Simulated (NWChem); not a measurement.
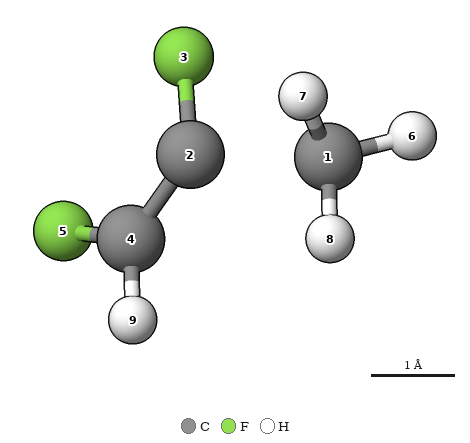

The structure as given in the input (ball-and-stick view, seen at a tilt; atoms are numbered from 1 in the order of the input). Sticks are drawn by distance; a stretched bond gets none, so the picture shows separate pieces.

**Single-point calculation, with input and output: C$_{3}$H$_{4}$F$_{2}$ (part 1 of 2)**

System: C$_{3}$H$_{4}$F$_{2}$.
Method: CCSD(T)/def2-SVP, RHF (NWChem 7.3.0).

A bond length was changed on purpose from its optimised value.

The input:
```
start c3h4f2
memory total 2200 mb
geometry units au noautosym nocenter noautoz
  C    2.42591702  -2.28822023   2.83800581
  C    0.22449946   0.57069729  -0.66140414
  F    1.84002633   1.81810550  -2.15825621
  C   -2.23913649   0.83223539  -1.00741300
  F   -3.19477099   2.30830046  -2.81229042
  H    3.63477482  -3.71137298   1.95342501
  H    3.61001940  -1.13284168   4.07577642
  H    1.00994523  -3.24687829   3.98620341
  H   -3.63583306  -0.12358809   0.13738309
end
basis spherical bse
  C library def2-SVP
  F library def2-SVP
  H library def2-SVP
end
scf
  thresh 1e-08
  maxiter 80
end
ccsd
  freeze core 5
  maxiter 60
end
task ccsd(t) energy
```

Machine: 1 thread of Intel Xeon @ 2.50GHz (Skylake/Cascade Lake), 16 GiB of memory available, shared host.

Launched with:
```bash
nwchem c3h4f2.nw > c3h4f2.out
```

The program's output:
```
Northwest Computational Chemistry Package (NWChem) 7.3.0
             --------------------------------------------------------

           Job information
           ---------------

    nwchem branch   = 7.3.0
    use scalapack   = T
    input           = c3h4f2.nw
    prefix          = c3h4f2.
    data base       = ./c3h4f2.db
    status          = startup
    nproc           =        1

           Memory information
           ------------------

    heap     =     72089594 doubles =      550.0 Mbytes
    stack    =     72089599 doubles =      550.0 Mbytes
    global   =    144179200 doubles =     1100.0 Mbytes (distinct from heap & stack)
    total    =    288358393 doubles =     2200.0 Mbytes
    verify   = yes
    hardfail = no

           Directory information
           ---------------------

  0 permanent = .
  0 scratch   = .

                                NWChem Input Module
                                -------------------

                             Geometry "geometry" -> ""
                             -------------------------

 Output coordinates in a.u. (scale by  1.000000000 to convert to a.u.)

  No.       Tag          Charge          X              Y              Z
 ---- ---------------- ---------- -------------- -------------- --------------
    1 C                    6.0000     2.42591702    -2.28822023     2.83800581
    2 C                    6.0000     0.22449946     0.57069729    -0.66140414
    3 F                    9.0000     1.84002633     1.81810550    -2.15825621
    4 C                    6.0000    -2.23913649     0.83223539    -1.00741300
    5 F                    9.0000    -3.19477099     2.30830046    -2.81229042
    6 H                    1.0000     3.63477482    -3.71137298     1.95342501
    7 H                    1.0000     3.61001940    -1.13284168     4.07577642
    8 H                    1.0000     1.00994523    -3.24687829     3.98620341
    9 H                    1.0000    -3.63583306    -0.12358809     0.13738309

      Atomic Mass
      -----------

      C                 12.000000
      F                 18.998400
      H                  1.007825

 Effective nuclear repulsion energy (a.u.)     155.0705626438

            Nuclear Dipole moment (a.u.)
            ----------------------------
        X                 Y               Z
 ---------------- ---------------- ----------------
    -5.1061156100    23.6112473000   -27.5669997200

            XYZ format geometry
            -------------------
     9
 geometry
 C                     1.28374009    -1.21087409     1.50180811
 C                     0.11880001     0.30200002    -0.35000002
 F                     0.97370007     0.96210007    -1.14210008
 C                    -1.18490009     0.44040003    -0.53310004
 F                    -1.69060012     1.22150009    -1.48820011
 H                     1.92344014    -1.96397414     1.03370807
 H                     1.91034013    -0.59947404     2.15680815
 H                     0.53444004    -1.71817412     2.10940815
 H                    -1.92400014    -0.06540001     0.07270001

 ==============================================================================
                                internuclear distances
 ------------------------------------------------------------------------------
       center one      |      center two      | atomic units |       a.u.
 ------------------------------------------------------------------------------
    3 F                |   2 C                |     2.53111  |     2.53111
    4 C                |   2 C                |     2.50152  |     2.50152
    5 F                |   4 C                |     2.51984  |     2.51984
    6 H                |   1 C                |     2.06620  |     2.06620
    7 H                |   1 C                |     2.06617  |     2.06617
    8 H                |   1 C                |     2.05970  |     2.05970
    9 H                |   4 C                |     2.04326  |     2.04326
 ------------------------------------------------------------------------------
                         number of included internuclear distances:          7
 ==============================================================================

 ==============================================================================
                                 internuclear angles
 ------------------------------------------------------------------------------
        center 1       |       center 2       |       center 3       |  degrees
 ------------------------------------------------------------------------------
    6 H                |   1 C                |   7 H                |   107.84
    6 H                |   1 C                |   8 H                |   108.68
    7 H                |   1 C                |   8 H                |   108.68
    3 F                |   2 C                |   4 C                |   119.69
    2 C                |   4 C                |   5 F                |   122.26
    2 C                |   4 C                |   9 H                |   123.15
    5 F                |   4 C                |   9 H                |   114.59
 ------------------------------------------------------------------------------
                            number of included internuclear angles:          7
 ==============================================================================

                      Basis "ao basis" -> "" (spherical)
                      -----
  [basis functions not shown]

 Summary of "ao basis" -> "" (spherical)
 ------------------------------------------------------------------------------
       Tag                 Description            Shells   Functions and Types
 ---------------- ------------------------------  ------  ---------------------
 C                          def2-SVP                 6       14   3s2p1d
 F                          def2-SVP                 6       14   3s2p1d
 H                          def2-SVP                 3        5   2s1p

                                 NWChem SCF Module
                                 -----------------

  ao basis        = "ao basis"
  functions       =    90
  atoms           =     9
  closed shells   =    20
  open shells     =     0
  charge          =   0.00
  wavefunction    = RHF
  input vectors   = atomic
  output vectors  = ./c3h4f2.movecs
  use symmetry    = F
  symmetry adapt  = F

 Summary of "ao basis" -> "ao basis" (spherical)
 ------------------------------------------------------------------------------
       Tag                 Description            Shells   Functions and Types
 ---------------- ------------------------------  ------  ---------------------
 C                          def2-SVP                 6       14   3s2p1d
 F                          def2-SVP                 6       14   3s2p1d
 H                          def2-SVP                 3        5   2s1p

 Forming initial guess at       0.1s

      Superposition of Atomic Density Guess
      -------------------------------------

 Sum of atomic energies:        -313.45657035

      Non-variational initial energy
      ------------------------------

 Total energy =    -315.024170
 1-e energy   =    -739.237263
 2-e energy   =     269.142530
 HOMO         =      -0.248336
 LUMO         =      -0.120762

 Starting SCF solution at       0.3s

 ----------------------------------------------
         Quadratically convergent ROHF

 Convergence threshold     :          1.000E-08
 Maximum no. of iterations :           80
 Final Fock-matrix accuracy:          1.000E-10
 ----------------------------------------------

              iter       energy          gnorm     gmax       time
             ----- ------------------- --------- --------- --------
                 1     -314.2425437871  1.06D+00  2.24D-01      0.8
                 2     -314.3110185452  3.91D-01  7.74D-02      1.9
                 3     -314.3259361581  3.58D-02  5.88D-03      3.2
                 4     -314.3260774282  5.30D-04  9.95D-05      5.2
                 5     -314.3260774671  9.56D-08  2.72D-08      9.1
                 6     -314.3260774671  8.46D-10  4.65D-10     11.5

       Final RHF  results
       ------------------

         Total SCF energy =   -314.326077467115
      One-electron energy =   -741.495893041590
      Two-electron energy =    272.099252930671
 Nuclear repulsion energy =    155.070562643805

        Time for solution =     11.3s

             Final eigenvalues
             -----------------

              1
    1  -26.2999
    2  -26.2914
    3  -11.3540
    4  -11.3457
    5  -11.3182
    6   -1.6037
    7   -1.5879
    8   -1.0235
    9   -0.9580
   10   -0.8192
   11   -0.7406
   12   -0.7276
   13   -0.6994
   14   -0.6725
   15   -0.6643
   16   -0.6122
   17   -0.6085
   18   -0.5769
   19   -0.3768
   20   -0.3684
   21    0.0206
   22    0.1685
   23    0.1962
   24    0.2214
   25    0.2398
   26    0.2460
   27    0.2777
   28    0.4540
   29    0.5374
   30    0.5448

                       ROHF Final Molecular Orbital Analysis
                       -------------------------------------

 Vector    8  Occ=2.000000D+00  E=-1.023467D+00
              MO Center= -6.0D-01,  4.7D-01, -5.6D-01, r^2= 1.4D+00
   Bfn.  Coefficient  Atom+Function         Bfn.  Coefficient  Atom+Function
  ----- ------------  ---------------      ----- ------------  ---------------
    44      0.404269  4 C  s                 16      0.366475  2 C  s
    43     -0.200940  4 C  s                 18     -0.181356  2 C  px
    15     -0.177599  2 C  s

 Vector    9  Occ=2.000000D+00  E=-9.580160D-01
              MO Center=  1.4D+00, -1.3D+00,  1.6D+00, r^2= 1.1D+00
   Bfn.  Coefficient  Atom+Function         Bfn.  Coefficient  Atom+Function
  ----- ------------  ---------------      ----- ------------  ---------------
     2      0.492039  1 C  s                  1     -0.246448  1 C  s
    81      0.203780  8 H  s                 71      0.201662  6 H  s
    76      0.201670  7 H  s                  3      0.172835  1 C  s

 Vector   10  Occ=2.000000D+00  E=-8.191747D-01
              MO Center= -5.1D-01,  8.1D-01, -9.8D-01, r^2= 2.6D+00
   Bfn.  Coefficient  Atom+Function         Bfn.  Coefficient  Atom+Function
  ----- ------------  ---------------      ----- ------------  ---------------
    16      0.253983  2 C  s                 62      0.237453  5 F  pz
    32      0.232985  3 F  px                44     -0.226083  4 C  s
    46      0.201090  4 C  px                34     -0.195873  3 F  pz
    61     -0.195614  5 F  py                86     -0.177422  9 H  s
    33      0.163432  3 F  py

 Vector   11  Occ=2.000000D+00  E=-7.406463D-01
              MO Center= -1.6D-01,  8.9D-01, -1.1D+00, r^2= 2.1D+00
   Bfn.  Coefficient  Atom+Function         Bfn.  Coefficient  Atom+Function
  ----- ------------  ---------------      ----- ------------  ---------------
    34      0.326567  3 F  pz                18     -0.269895  2 C  px
    33     -0.269211  3 F  py                46      0.230659  4 C  px
    37     -0.212933  3 F  pz                62      0.212810  5 F  pz
    60     -0.187875  5 F  px                61     -0.176913  5 F  py
    36      0.175494  3 F  py

 Vector   12  Occ=2.000000D+00  E=-7.275865D-01
              MO Center= -1.3D+00,  8.3D-01, -1.0D+00, r^2= 1.9D+00
   Bfn.  Coefficient  Atom+Function         Bfn.  Coefficient  Atom+Function
  ----- ------------  ---------------      ----- ------------  ---------------
    60      0.380253  5 F  px                63     -0.253737  5 F  px
    48      0.240573  4 C  pz                62      0.216962  5 F  pz
    47     -0.197973  4 C  py                32     -0.189553  3 F  px
    61     -0.174833  5 F  py                86      0.175635  9 H  s

 Vector   13  Occ=2.000000D+00  E=-6.994255D-01
              MO Center= -2.8D-01,  9.7D-01, -1.2D+00, r^2= 2.2D+00
   Bfn.  Coefficient  Atom+Function         Bfn.  Coefficient  Atom+Function
  ----- ------------  ---------------      ----- ------------  ---------------
    33      0.346619  3 F  py                61      0.314133  5 F  py
    34      0.285304  3 F  pz                62      0.258491  5 F  pz
    36     -0.235124  3 F  py                64     -0.213112  5 F  py
    37     -0.193533  3 F  pz                65     -0.175363  5 F  pz

 Vector   14  Occ=2.000000D+00  E=-6.724836D-01
              MO Center= -4.7D-01,  1.1D+00, -1.3D+00, r^2= 2.2D+00
   Bfn.  Coefficient  Atom+Function         Bfn.  Coefficient  Atom+Function
  ----- ------------  ---------------      ----- ------------  ---------------
    61     -0.370276  5 F  py                33      0.343901  3 F  py
    62     -0.304666  5 F  pz                34      0.283053  3 F  pz
    64      0.254230  5 F  py                36     -0.235401  3 F  py
    65      0.209185  5 F  pz                37     -0.193749  3 F  pz

 Vector   15  Occ=2.000000D+00  E=-6.642681D-01
              MO Center=  3.1D-01,  9.4D-01, -1.1D+00, r^2= 1.9D+00
   Bfn.  Coefficient  Atom+Function         Bfn.  Coefficient  Atom+Function
  ----- ------------  ---------------      ----- ------------  ---------------
    32      0.506729  3 F  px                35     -0.345971  3 F  px
    60      0.309040  5 F  px                63     -0.206752  5 F  px
    34      0.205249  3 F  pz                33     -0.164088  3 F  py
```
